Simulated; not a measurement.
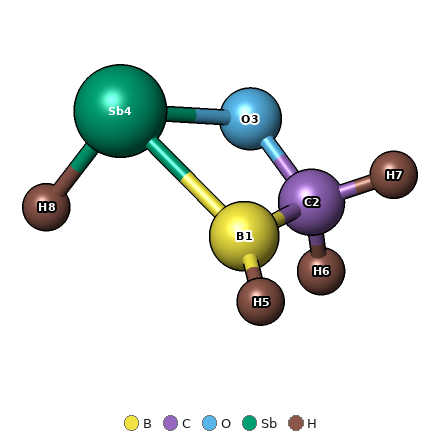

The system is CH₄BOSb (SMILES [BH]1C[O][SbH]1) with the probe F-; the picture shows it without the atoms that are moved over the map. The probe is moved over a plane parallel to the molecule's main plane, 4.01 Å above it. First axis: x of the probe's F atom. Second axis: y of the probe's F atom. Nothing is relaxed (molecule and probe rigid). The scan uses a 13 × 15 grid. All energies are given in kJ/mol relative to molecule and probe far apart, each relaxed in its own basis (no counterpoise correction). The calculation used RHF/def2-SVPD.

Range: x of the probe's F atom from −3.12 to 3.12 Å; y of the probe's F atom from −3.64 to 3.64 Å.

Question: Predict the map.

Answer: The lowest grid point is at x of the probe's F atom = 1.56 Å, y of the probe's F atom = −1.04 Å [nearest 1 H at 2.40 Å], −34.0 kJ/mol from molecule and probe far apart, each relaxed in its own basis (no counterpoise correction). No other kind of well shows on this grid. The highest grid point, x of the probe's F atom = 0.00 Å, y of the probe's F atom = 3.64 Å, lies 46.4 kJ/mol above the lowest. Fitted over the points near the minimum, the curvatures are about 0.088 and 0.12 eV/Å² along the soft and the stiff direction.

```
y of the probe's F atom ↓, x of the probe's F atom →  −3.12  −2.60  −2.08  −1.56  −1.04  −0.52   0.00   0.52   1.04   1.56   2.08   2.60   3.12
                                                3.64    5.3    6.6    8.1    9.6   11.1   12.1   12.4   12.0   10.9    9.4    7.7    6.1    4.7
                                                3.12    3.2    4.4    5.9    7.6    9.3   10.5   10.9   10.4    9.1    7.3    5.4    3.8    2.5
                                                2.60    0.5    1.4    2.7    4.4    6.2    7.6    8.1    7.5    6.0    4.0    2.1    0.5   −0.4
                                                2.08   −2.9   −2.5   −1.6    0.0    1.9    3.3    3.9    3.1    1.4   −0.8   −2.6   −3.8   −4.2
                                                1.56   −6.6   −7.0   −6.6   −5.4   −3.7   −2.3   −2.0   −3.0   −4.9   −7.1   −8.6   −9.0   −8.6
                                                1.04  −10.4  −11.5  −11.8  −11.2  −10.0   −9.0   −9.0  −10.3  −12.5  −14.6  −15.5  −15.0  −13.5
                                                0.52  −13.6  −15.4  −16.5  −16.7  −16.2  −15.8  −16.2  −18.0  −20.6  −22.6  −22.8  −21.0  −18.2
                                                0.00  −16.0  −18.4  −20.2  −21.1  −21.5  −21.8  −22.7  −24.8  −27.6  −29.5  −29.0  −26.1  −22.2
                                               −0.52  −17.4  −20.2  −22.5  −24.3  −25.4  −26.3  −27.4  −29.4  −31.9  −33.5  −32.6  −29.1  −24.7
                                               −1.04  −18.0  −21.0  −23.7  −25.9  −27.6  −28.9  −30.0  −31.4  −33.1  −34.0  −32.9  −29.7  −25.5
                                               −1.56  −18.0  −20.9  −23.7  −26.2  −28.1  −29.5  −30.4  −31.2  −32.0  −32.2  −31.0  −28.4  −24.9
                                               −2.08  −17.4  −20.1  −22.8  −25.2  −27.1  −28.4  −29.1  −29.5  −29.7  −29.4  −28.3  −26.2  −23.5
                                               −2.60  −16.4  −18.8  −21.2  −23.3  −25.0  −26.2  −26.7  −26.9  −26.8  −26.4  −25.4  −23.7  −21.5
                                               −3.12  −15.3  −17.3  −19.3  −21.1  −22.5  −23.5  −23.9  −24.1  −23.9  −23.4  −22.5  −21.2  −19.5
                                               −3.64  −14.0  −15.7  −17.3  −18.7  −19.9  −20.7  −21.1  −21.2  −21.1  −20.6  −19.9  −18.8  −17.5
```

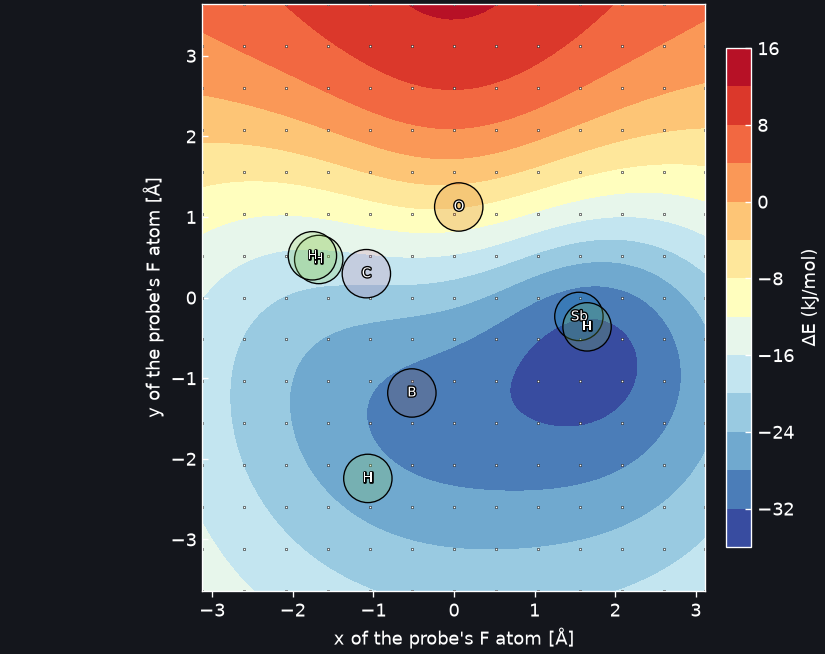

Drawn: filled contours, dots at the grid points, labelled circles for the molecule's atoms, projected on the plane. Between grid points the surface is interpolated.

Each point was launched as `dft run input.yaml --threads 1 --pin off --max-ram 2560MiB --backend cpu --events-out ev --progress --plain --runs-dir out`. Time for the 195 points that were run: 27 min on 1 thread of Intel(R) Xeon(R) Platinum 8259CL CPU @ 2.50GHz (Skylake/Cascade Lake), on a shared host.
